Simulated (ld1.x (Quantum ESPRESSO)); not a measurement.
**A TM potential for Ba, from input to tests**

Aim: build the potential from the settings below, then test how well it stands in for the atom: other configurations, scattering, ghost states and the plane-wave cutoff that it needs.

The numbers are computed with ld1.x (Quantum ESPRESSO) 7.5 (PBE, scalar-relativistic, spin-unpolarised reference atom).

## Step 1: Starting point

Typed settings, in words:

```json
{
  "element": "barium (Ba, Z = 56)",
  "type": "norm-conserving Troullier–Martins (Kleinman–Bylander form)",
  "frozen core": "[Xe]",
  "valence charge": "2",
  "reference configuration": "5d0 6s2 6p0",
  "partial waves": "6s (bound): rc 4.20 bohr; 6p (bound, empty): rc 3.75 bohr; 5d (bound, empty): rc 4.20 bohr",
  "local potential": "all-electron potential smoothed inside 2.80 bohr (lloc = -1)",
  "core correction": "a·sin(br)/r model core inside 3.70 bohr"
}
```

The nodes and maxima of the atom's own shells, from an earlier all-electron run, set the scale for the radii.

All-electron outer shells of the reference configuration (PBE, scalar-relativistic, ld1.x):

```
shell  level (eV)  outermost node (bohr)  outermost maximum (bohr)
   5s      -33.67                   0.80                      1.47
   5p      -18.74                   0.86                      1.67
   6s       -3.23                   1.97                      4.16
   5d       -2.02                   1.00                      2.49
   6p       -1.24                   2.36                      5.40
```

## Step 2: Generation

File Ba.in:

```
 &input
   title='Ba', zed=56., rel=1, dft='PBE', iswitch=3,
   config='[Xe] 5d0 6s2 6p0',
   nld=3, rlderiv=4.55, eminld=-2.0, emaxld=5.0, deld=0.02
 /
 &inputp
   pseudotype=2, tm=.true., lloc=-1, rcloc=2.80,
   nlcc=.true., rcore=3.70,
   file_pseudopw='Ba.UPF', file_wfcaegen='ae.wfc', file_wfcncgen='nc.wfc', file_beta='beta', file_chi='chi'
 /
3
6S  1  0   2.00   0.00  4.20  4.20  0.0
6P  2  1   0.00   0.00  3.75  3.75  0.0
5D  3  2   0.00   0.00  4.20  4.20  0.0
 &test
   configts(1)='5d0 6s2 6p0'
 /
```

Launch:

```sh
$ ld1.x < Ba.in > Ba.out
```

Output in Ba.out (without the banner and most projector matrices):

```text
     Program LD1 v.7.5
     --------------------------- All-electron run ----------------------------

     Ba
     scalar relativistic calculation

     atomic number is 56.00
     dft =PBE   lsd =0 sic =0 latt =0  beta=0.20 tr2=1.0E-14
     Exchange-correlation= PBE
                           (   1   4   3   4   0   0   0)
     mesh =1251 r(mesh) =  99.44933 a.u. xmin = -7.00 dx = 0.01250
     1 Ry =  13.60569312 eV, c = 137.03599908

     n l     nl                  e(Ry)          e(Ha)          e(eV)
     1 0     1S 1( 2.00)     -2738.5853     -1369.2927    -37260.3516
     2 0     2S 1( 2.00)      -432.8599      -216.4299     -5889.3583
     2 1     2P 1( 6.00)      -388.1370      -194.0685     -5280.8732
     3 0     3S 1( 2.00)       -91.3707       -45.6853     -1243.1616
     3 1     3P 1( 6.00)       -77.0351       -38.5175     -1048.1154
     4 0     4S 1( 2.00)       -17.9264        -8.9632      -243.9009
     4 1     4P 1( 6.00)       -13.3031        -6.6515      -180.9974
     3 2     3D 1(10.00)       -56.2210       -28.1105      -764.9254
     5 0     5S 1( 2.00)        -2.4750        -1.2375       -33.6742
     5 1     5P 1( 6.00)        -1.3771        -0.6885       -18.7362
     4 2     4D 1(10.00)        -6.5915        -3.2957       -89.6816
     5 2     5D 1( 0.00)        -0.1483        -0.0742        -2.0184
     6 0     6S 1( 2.00)        -0.2374        -0.1187        -3.2298
     6 1     6P 1( 0.00)        -0.0914        -0.0457        -1.2431

     final scf error:  4.6E-15 reached in  24 iterations

     Etot =  -16271.136493 Ry,   -8135.568246 Ha, -221380.089882 eV

     Ekin =   17177.543448 Ry,    8588.771724 Ha,  233712.384758 eV
     Encl =  -39371.507813 Ry,  -19685.753907 Ha, -535676.653095 eV
     Eh   =    6317.763271 Ry,    3158.881635 Ha,   85957.548284 eV
     Exc  =    -394.935398 Ry,    -197.467699 Ha,   -5373.369828 eV

     normalization and overlap integrals

     s(1S/1S) =  1.000000  <r> =   0.0256  <r2> =    0.0009  r(max) =   0.0164
     s(2S/2S) =  1.000000  <r> =   0.1097  <r2> =    0.0142  r(max) =   0.0930
     s(2P/2P) =  1.000000  <r> =   0.0962  <r2> =    0.0113  r(max) =   0.0742
     s(3S/3S) =  1.000000  <r> =   0.2919  <r2> =    0.0974  r(max) =   0.2657
     s(3P/3P) =  1.000000  <r> =   0.2899  <r2> =    0.0975  r(max) =   0.2591
     s(4S/4S) =  1.000000  <r> =   0.6739  <r2> =    0.5124  r(max) =   0.6217
     s(4P/4P) =  1.000000  <r> =   0.7155  <r2> =    0.5822  r(max) =   0.6535
     s(3D/3D) =  1.000000  <r> =   0.2666  <r2> =    0.0839  r(max) =   0.2148
     s(5S/5S) =  1.000000  <r> =   1.6386  <r2> =    3.0189  r(max) =   1.4728
     s(5P/5P) =  1.000000  <r> =   1.9202  <r2> =    4.1873  r(max) =   1.6689
     s(4D/4D) =  1.000000  <r> =   0.8004  <r2> =    0.7442  r(max) =   0.6957
     s(5D/5D) =  1.000000  <r> =   3.5600  <r2> =   15.5520  r(max) =   2.4897
     s(6S/6S) =  1.000000  <r> =   4.7902  <r2> =   25.9466  r(max) =   4.1564
     s(6P/6P) =  1.000000  <r> =   6.4470  <r2> =   47.4223  r(max) =   5.4040

     ------------------------ End of All-electron run ------------------------

     --------------------- Generating NC pseudopotential ---------------------

      Generating local potential from pseudized AE potential:
      Matching radius rcloc =   2.8000

      Local pseudo, rcloc= 2.786 Estimated cut-off energy=     3.22 Ry

      Computing core charge for nlcc:

       r > 3.71 : true rho core
       r < 3.71 : rho core = a sin(br)/r    a=   0.18  b=   0.76

      Integrated core pseudo-charge :   1.05

      Wfc   6S  rcut= 4.156  Using Troullier-Martins method

      Wfc   6P  rcut= 3.761  Using Troullier-Martins method

      Wfc   5D  rcut= 4.156  Using Troullier-Martins method

     ------------------- End of pseudopotential generation -------------------

     [... the all-electron block is printed once more ...]


     Computing logarithmic derivative in   4.56500
     Computing logarithmic derivative in   4.56500
     Computing the partial wave expansion
     R is outside the sphere for l=    0 j= 0.00
     R is outside the sphere for l=    1 j= 0.00
     R is outside the sphere for l=    2 j= 0.00

     ---------------------- Testing the pseudopotential ----------------------

     Ba
     scalar relativistic calculation

     atomic number is 56.00   valence charge is  2.00
     dft =PBE   lsd =0 sic =0 latt =0  beta=0.20 tr2=1.0E-14
     mesh =1251 r(mesh) =  99.44933 xmin = -7.00 dx = 0.01250

     n l     nl             e AE (Ry)        e PS (Ry)    De AE-PS (Ry)
     3 2     5D   1( 0.00)       -0.14835       -0.14835        0.00000
     1 0     6S   1( 2.00)       -0.23738       -0.23738        0.00000
     2 1     6P   1( 0.00)       -0.09137       -0.09137       -0.00000

     eps = 1.2E-16  iter =  4

     Etot =  -16271.136493 Ry,   -8135.568246 Ha, -221380.089882 eV
     Etotps =    -1.459205 Ry,      -0.729602 Ha,     -19.853493 eV

     Ekin =       0.247136 Ry,       0.123568 Ha,       3.362452 eV
     Encl =      -1.962544 Ry,      -0.981272 Ha,     -26.701768 eV
     Ehrt =       0.750938 Ry,       0.375469 Ha,      10.217036 eV
     Ecxc =      -0.867313 Ry,      -0.433656 Ha,     -11.800392 eV
     (Ecc =      -0.333117 Ry,      -0.166559 Ha,      -4.532290 eV)
     Epseu=       0.372578 Ry,       0.186289 Ha,       5.069178 eV

     ---------------------- End of pseudopotential test ----------------------
```

It took 1.5 s on 1 thread of Neoverse-V1, shared host. (Generation and the later configuration tests together.)

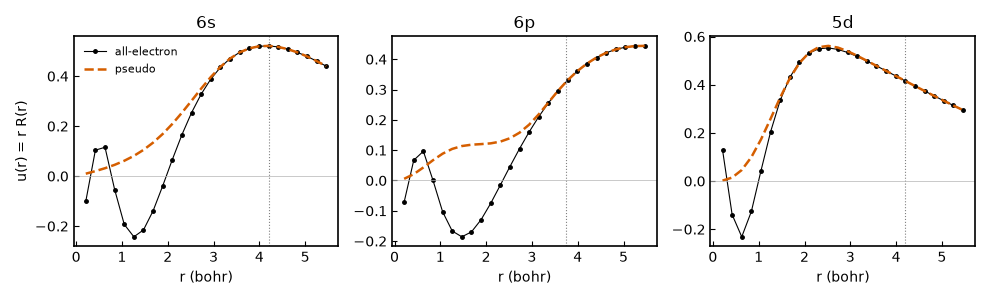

Bound waves of the atom and their pseudo partners (6s, 6p, 5d), with the matching radii dotted. The curves join 26 sampled radii, too few to resolve the innermost nodes.

## Step 3: Testing the new file in other configurations

File Ba.test.in:

```
 &input
   title='Ba', zed=56., rel=1, dft='PBE', iswitch=2,
   config='[Xe] 5d0 6s2 6p0'
 /
 &test
   file_pseudo='Ba.UPF', nconf=8,
   configts(1)='5d0 6s2 6p0',
   configts(2)='5d0 6s1 6p0',
   configts(3)='5d0 6s1.5 6p0',
   configts(4)='5d0 6s1 6p1',
   configts(5)='5d1 6s0 6p0',
   configts(6)='5d0 6s0 6p2',
   configts(7)='5d0.5 6s1.5 6p0',
   configts(8)='5d0 6s0 6p1'
 /
```

Launch:

```sh
$ ld1.x < Ba.test.in > Ba.test.out
```

Ba.test.out, the pseudopotential blocks:

```text
     ---------------------- Testing the pseudopotential ----------------------

     Ba
     scalar relativistic calculation

     atomic number is 56.00   valence charge is  2.00
     dft =PBE   lsd =0 sic =0 latt =0  beta=0.20 tr2=1.0E-14
     mesh =1251 r(mesh) =  99.44933 xmin = -7.00 dx = 0.01250

     n l     nl             e AE (Ry)        e PS (Ry)    De AE-PS (Ry)
     3 2     5D   1( 0.00)       -0.14835       -0.14835        0.00000
     1 0     6S   1( 2.00)       -0.23738       -0.23738        0.00000
     2 1     6P   1( 0.00)       -0.09137       -0.09137       -0.00000

     eps = 2.7E-17  iter =  4

     Etot =  -16271.136493 Ry,   -8135.568246 Ha, -221380.089881 eV
     Etotps =    -1.459205 Ry,      -0.729602 Ha,     -19.853493 eV

     Ekin =       0.247136 Ry,       0.123568 Ha,       3.362453 eV
     Encl =      -1.962544 Ry,      -0.981272 Ha,     -26.701768 eV
     Ehrt =       0.750938 Ry,       0.375469 Ha,      10.217036 eV
     Ecxc =      -0.867313 Ry,      -0.433656 Ha,     -11.800392 eV
     (Ecc =      -0.333117 Ry,      -0.166559 Ha,      -4.532290 eV)
     Epseu=       0.372578 Ry,       0.186289 Ha,       5.069178 eV

     ---------------------- End of pseudopotential test ----------------------

     ---------------------- Testing the pseudopotential ----------------------

     Ba
     scalar relativistic calculation

     atomic number is 56.00   valence charge is  2.00
     dft =PBE   lsd =0 sic =0 latt =0  beta=0.20 tr2=1.0E-14
     mesh =1251 r(mesh) =  99.44933 xmin = -7.00 dx = 0.01250

     n l     nl             e AE (Ry)        e PS (Ry)    De AE-PS (Ry)
     3 2     5D   1( 0.00)       -0.51980       -0.52026        0.00046
     1 0     6S   1( 1.00)       -0.55743       -0.55826        0.00083
     2 1     6P   1( 0.00)       -0.36654       -0.36516       -0.00138

     eps = 7.8E-16  iter =  7

     Etot =  -16270.742401 Ry,   -8135.371201 Ha, -221374.727994 eV
     Etotps =    -1.064638 Ry,      -0.532319 Ha,     -14.485138 eV
     dEtot_ae =       0.394091 Ry
     dEtot_ps =       0.394567 Ry,   Delta E=      -0.000475 Ry

     Ekin =       0.157724 Ry,       0.078862 Ha,       2.145938 eV
     Encl =      -1.087545 Ry,      -0.543773 Ha,     -14.796810 eV
     Ehrt =       0.207436 Ry,       0.103718 Ha,       2.822306 eV
     Ecxc =      -0.603747 Ry,      -0.301874 Ha,      -8.214399 eV
     (Ecc =      -0.333117 Ry,      -0.166559 Ha,      -4.532290 eV)
     Epseu=       0.261495 Ry,       0.130748 Ha,       3.557827 eV

     ---------------------- End of pseudopotential test ----------------------

     ---------------------- Testing the pseudopotential ----------------------

     Ba
     scalar relativistic calculation

     atomic number is 56.00   valence charge is  2.00
     dft =PBE   lsd =0 sic =0 latt =0  beta=0.20 tr2=1.0E-14
     mesh =1251 r(mesh) =  99.44933 xmin = -7.00 dx = 0.01250

     n l     nl             e AE (Ry)        e PS (Ry)    De AE-PS (Ry)
     3 2     5D   1( 0.00)       -0.32586       -0.32596        0.00010
     1 0     6S   1( 1.50)       -0.39253       -0.39295        0.00042
     2 1     6P   1( 0.00)       -0.22389       -0.22359       -0.00030

     eps = 2.0E-16  iter =  7

     Etot =  -16270.979487 Ry,   -8135.489744 Ha, -221377.953717 eV
     Etotps =    -1.302093 Ry,      -0.651046 Ha,     -17.715873 eV
     dEtot_ae =       0.157005 Ry
     dEtot_ps =       0.157112 Ry,   Delta E=      -0.000107 Ry

     Ekin =       0.211167 Ry,       0.105583 Ha,       2.873067 eV
     Encl =      -1.551562 Ry,      -0.775781 Ha,     -21.110072 eV
     Ehrt =       0.445308 Ry,       0.222654 Ha,       6.058720 eV
     Ecxc =      -0.738815 Ry,      -0.369408 Ha,     -10.052095 eV
     (Ecc =      -0.333117 Ry,      -0.166559 Ha,      -4.532290 eV)
     Epseu=       0.331810 Ry,       0.165905 Ha,       4.514507 eV

     ---------------------- End of pseudopotential test ----------------------

     ---------------------- Testing the pseudopotential ----------------------

     Ba
     scalar relativistic calculation

     atomic number is 56.00   valence charge is  2.00
     dft =PBE   lsd =0 sic =0 latt =0  beta=0.20 tr2=1.0E-14
     mesh =1251 r(mesh) =  99.44933 xmin = -7.00 dx = 0.01250

     n l     nl             e AE (Ry)        e PS (Ry)    De AE-PS (Ry)
     3 2     5D   1( 0.00)       -0.20816       -0.20978        0.00161
     1 0     6S   1( 1.00)       -0.27994       -0.28136        0.00141
     2 1     6P   1( 1.00)       -0.12773       -0.12807        0.00034

     eps = 9.8E-15  iter =  9

     Etot =  -16270.987348 Ry,   -8135.493674 Ha, -221378.060664 eV
     Etotps =    -1.309563 Ry,      -0.654781 Ha,     -17.817509 eV
     dEtot_ae =       0.149145 Ry
     dEtot_ps =       0.149642 Ry,   Delta E=      -0.000497 Ry

     Ekin =       0.286036 Ry,       0.143018 Ha,       3.891716 eV
     Encl =      -1.753284 Ry,      -0.876642 Ha,     -23.854650 eV
     Ehrt =       0.659721 Ry,       0.329860 Ha,       8.975957 eV
     Ecxc =      -0.793463 Ry,      -0.396731 Ha,     -10.795607 eV
     (Ecc =      -0.333117 Ry,      -0.166559 Ha,      -4.532290 eV)
     Epseu=       0.291428 Ry,       0.145714 Ha,       3.965076 eV

     ---------------------- End of pseudopotential test ----------------------

     ---------------------- Testing the pseudopotential ----------------------

     Ba
     scalar relativistic calculation

     atomic number is 56.00   valence charge is  2.00
     dft =PBE   lsd =0 sic =0 latt =0  beta=0.20 tr2=1.0E-14
     mesh =1251 r(mesh) =  99.44933 xmin = -7.00 dx = 0.01250

     n l     nl             e AE (Ry)        e PS (Ry)    De AE-PS (Ry)
     3 2     5D   1( 1.00)       -0.43498       -0.43720        0.00222
     1 0     6S   1( 0.00)       -0.49762       -0.49230       -0.00532  !
     2 1     6P   1( 0.00)       -0.32008       -0.31651       -0.00357

     eps = 4.0E-16  iter =  7

     Etot =  -16270.692287 Ry,   -8135.346143 Ha, -221374.046153 eV
     Etotps =    -1.018915 Ry,      -0.509458 Ha,     -13.863051 eV
     dEtot_ae =       0.444206 Ry
     dEtot_ps =       0.440289 Ry,   Delta E=       0.003916 Ry

     Ekin =       1.212628 Ry,       0.606314 Ha,      16.498644 eV
     Encl =      -1.816667 Ry,      -0.908333 Ha,     -24.717009 eV
     Ehrt =       0.281266 Ry,       0.140633 Ha,       3.826825 eV
     Ecxc =      -0.717100 Ry,      -0.358550 Ha,      -9.756640 eV
     (Ecc =      -0.333117 Ry,      -0.166559 Ha,      -4.532290 eV)
     Epseu=       0.020957 Ry,       0.010478 Ha,       0.285129 eV

     ---------------------- End of pseudopotential test ----------------------

     ---------------------- Testing the pseudopotential ----------------------

     Ba
     scalar relativistic calculation

     atomic number is 56.00   valence charge is  2.00
     dft =PBE   lsd =0 sic =0 latt =0  beta=0.20 tr2=1.0E-14
     mesh =1251 r(mesh) =  99.44933 xmin = -7.00 dx = 0.01250

     n l     nl             e AE (Ry)        e PS (Ry)    De AE-PS (Ry)
     3 2     5D   1( 0.00)       -0.26249       -0.26762        0.00513  !
     1 0     6S   1( 0.00)       -0.31598       -0.31934        0.00336
     2 1     6P   1( 2.00)       -0.15757       -0.15881        0.00124

     eps = 6.0E-15  iter = 18

     Etot =  -16270.832147 Ry,   -8135.416073 Ha, -221375.949044 eV
     Etotps =    -1.152692 Ry,      -0.576346 Ha,     -15.683174 eV
     dEtot_ae =       0.304346 Ry
     dEtot_ps =       0.306513 Ry,   Delta E=      -0.002167 Ry

     Ekin =       0.328094 Ry,       0.164047 Ha,       4.463944 eV
     Encl =      -1.517300 Ry,      -0.758650 Ha,     -20.643918 eV
     Ehrt =       0.597155 Ry,       0.298578 Ha,       8.124711 eV
     Ecxc =      -0.736276 Ry,      -0.368138 Ha,     -10.017544 eV
     (Ecc =      -0.333117 Ry,      -0.166559 Ha,      -4.532290 eV)
     Epseu=       0.175635 Ry,       0.087817 Ha,       2.389633 eV

     ---------------------- End of pseudopotential test ----------------------

     ---------------------- Testing the pseudopotential ----------------------

     Ba
     scalar relativistic calculation

     atomic number is 56.00   valence charge is  2.00
     dft =PBE   lsd =0 sic =0 latt =0  beta=0.20 tr2=1.0E-14
     mesh =1251 r(mesh) =  99.44933 xmin = -7.00 dx = 0.01250

     n l     nl             e AE (Ry)        e PS (Ry)    De AE-PS (Ry)
     3 2     5D   1( 0.50)       -0.12135       -0.12271        0.00137
     1 0     6S   1( 1.50)       -0.21974       -0.21947       -0.00027
     2 1     6P   1( 0.00)       -0.08168       -0.08139       -0.00028

     eps = 3.0E-15  iter =  9

     Etot =  -16271.089625 Ry,   -8135.544812 Ha, -221379.452209 eV
     Etotps =    -1.412718 Ry,      -0.706359 Ha,     -19.221014 eV
     dEtot_ae =       0.046868 Ry
     dEtot_ps =       0.046486 Ry,   Delta E=       0.000382 Ry

     Ekin =       0.681090 Ry,       0.340545 Ha,       9.266701 eV
     Encl =      -2.249128 Ry,      -1.124564 Ha,     -30.600948 eV
     Ehrt =       0.780722 Ry,       0.390361 Ha,      10.622257 eV
     Ecxc =      -0.897316 Ry,      -0.448658 Ha,     -12.208605 eV
     (Ecc =      -0.333117 Ry,      -0.166559 Ha,      -4.532290 eV)
     Epseu=       0.271914 Ry,       0.135957 Ha,       3.699580 eV

     ---------------------- End of pseudopotential test ----------------------

     ---------------------- Testing the pseudopotential ----------------------

     Ba
     scalar relativistic calculation

     atomic number is 56.00   valence charge is  2.00
     dft =PBE   lsd =0 sic =0 latt =0  beta=0.20 tr2=1.0E-14
     mesh =1251 r(mesh) =  99.44933 xmin = -7.00 dx = 0.01250

     n l     nl             e AE (Ry)        e PS (Ry)    De AE-PS (Ry)
     3 2     5D   1( 0.00)       -0.57754       -0.58352        0.00597  !
     1 0     6S   1( 0.00)       -0.60009       -0.60338        0.00329
     2 1     6P   1( 1.00)       -0.40920       -0.40930        0.00010

     eps = 1.4E-15  iter = 10

     Etot =  -16270.551345 Ry,   -8135.275673 Ha, -221372.128542 eV
     Etotps =    -0.870737 Ry,      -0.435369 Ha,     -11.846984 eV
     dEtot_ae =       0.585148 Ry
     dEtot_ps =       0.588468 Ry,   Delta E=      -0.003320 Ry

     Ekin =       0.201368 Ry,       0.100684 Ha,       2.739758 eV
     Encl =      -0.823410 Ry,      -0.411705 Ha,     -11.203068 eV
     Ehrt =       0.165253 Ry,       0.082627 Ha,       2.248383 eV
     Ecxc =      -0.528909 Ry,      -0.264454 Ha,      -7.196171 eV
     (Ecc =      -0.333117 Ry,      -0.166559 Ha,      -4.532290 eV)
     Epseu=       0.114960 Ry,       0.057480 Ha,       1.564113 eV

     ---------------------- End of pseudopotential test ----------------------
```

Energies count from the reference configuration 5d0 6s2 6p0; the error is all-electron less pseudo.

```csv
valence configuration,charge,ΔE all-electron (eV),error AE − PS (meV)
5d0 6s1 6p0,+1,5.362,-6.5
5d0 6s1.5 6p0,+0.5,2.136,-1.5
5d0 6s1 6p1,0,2.029,-6.8
5d1 6s0 6p0,+1,6.044,+53
5d0 6s0 6p2,0,4.141,-29
5d0.5 6s1.5 6p0,0,0.638,+5.2
5d0 6s0 6p1,+1,7.961,-45
```

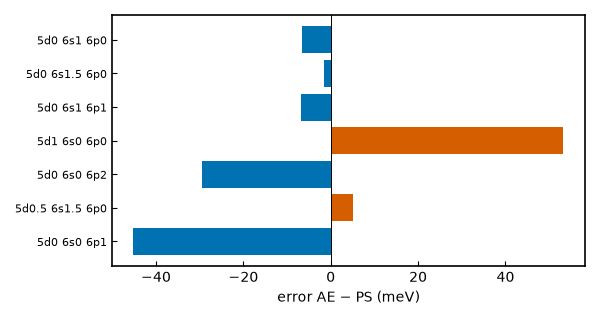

Error of the potential in each test configuration.

## Step 4: Logarithmic derivatives

Taken from the files of the generation run. The phase is arctan(r·u′/u) with u = r·R, unwrapped, with energies in Ry. A pole is an energy at which the radial function vanishes at the test radius. The pseudo phase is shifted by a multiple of π to meet the all-electron one at the reference energy. Levels narrower than the energy grid can be missing from the poles. The last column is the largest difference on the grid between −1 and +1 Ry.

| channel | radius (bohr) | reference (Ry) | poles AE | poles PS | window around the reference with phases within 0.05 rad (Ry) | largest difference near zero (rad) |
| --- | --- | --- | --- | --- | --- | --- |
| s | 4.57 | -0.24 | 0.44, 3.44 | 0.40, 2.08 | below 0.8 | 0.070 |
| p | 4.57 | -0.09 | -1.36, 1.01, 4.17 | -0.34, 1.10, 3.38 | -0.3 to 0.1 | 3.115 |
| d | 4.57 | -0.15 | 0.05, 2.12 | 0.05, 2.21 | below 0.8 | 0.094 |

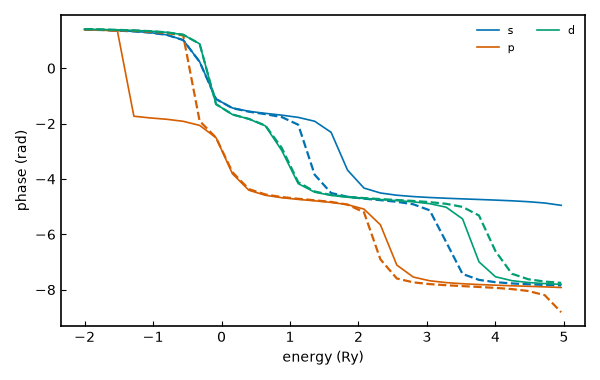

All-electron (solid) and pseudo (dashed) phases against energy.

## Step 5: Plane-wave convergence, by spherical Bessel functions

This step uses the generator's waves and projectors in a separate script. Basis: spherical Bessel functions vanishing at 20 bohr, q² up to the cutoff; potential fixed at the reference.

All-electron valence levels (Ry): 6s -0.2374, 6p -0.0914, 5d -0.1484. The lowest levels of each channel (Ry) by cutoff; the last column sums, over occupied levels, occupation times the distance from the level at 400 Ry. A positive value at high cutoff is not a bound level.

| cutoff (Ry) | s #1 | s #2 | p #1 | p #2 | d #1 | f #1 | Σ f·Δε (mRy) |
| --- | --- | --- | --- | --- | --- | --- | --- |
| 6 | -1.8601 | -0.2371 | -0.1103 | -0.0699 | -0.1287 | 0.0821 | 0.6 |
| 8 | -2.0785 | -0.2373 | -0.2527 | -0.0909 | -0.1462 | 0.0821 | 0.1 |
| 10 | -2.1219 | -0.2374 | -0.3132 | -0.0912 | -0.1481 | 0.0821 | 0.1 |
| 400 | -2.1448 | -0.2374 | -0.3452 | -0.0913 | -0.1484 | 0.0821 | 0.0 |

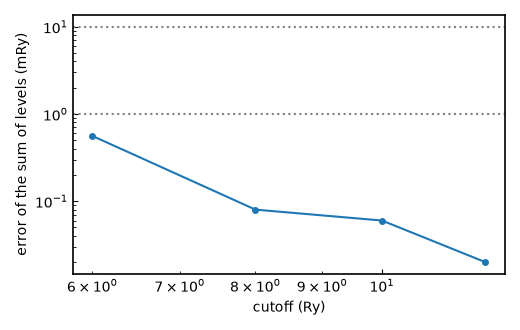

Occupation-weighted error of the valence levels against the cutoff; the dotted lines mark 10 and 1 mRy.

The sum stays within 10 mRy from 6 Ry or less and within 1 mRy from 6 Ry or less. The sum leaves out empty levels, which can need more. Ghost test: ghost states, bound below the all-electron valence or empty levels of the same l: s at -29.2 eV, p at -4.7 eV.

## Step 6: What came out

```
                                                quantity                          value
               cutoffs for 10 and 1 mRy, occupied levels  6 Ry or less and 6 Ry or less
                                            bound ghosts  s at -29.18 eV, p at -4.70 eV
                            largest test error (AE − PS)       +53 meV, for 5d1 6s0 6p0
largest phase difference near zero energy, channels read                      3.115 rad
```

In words: It has a bound ghost (s, p), a state that the atom doesn't have, and that rules the file out. The worst unpolarised test, 5d1 6s0 6p0, is off by 53 meV on 6.0 eV; by total energies transferability rates as fair. By its cutoff, 6 Ry or less for the looser tolerance, it is soft on the atom at that tolerance. That counts occupied waves only; other projectors can need more. Of the channels read, p scatters worst near zero energy, by up to 3.12 rad. A step near π is an extra or missing state, not a misfit of shape. The pseudo curves have a pole with no partner nearby in the atom's: p at -0.34 Ry. These are tests on the free atom; a crystal test is still owed.
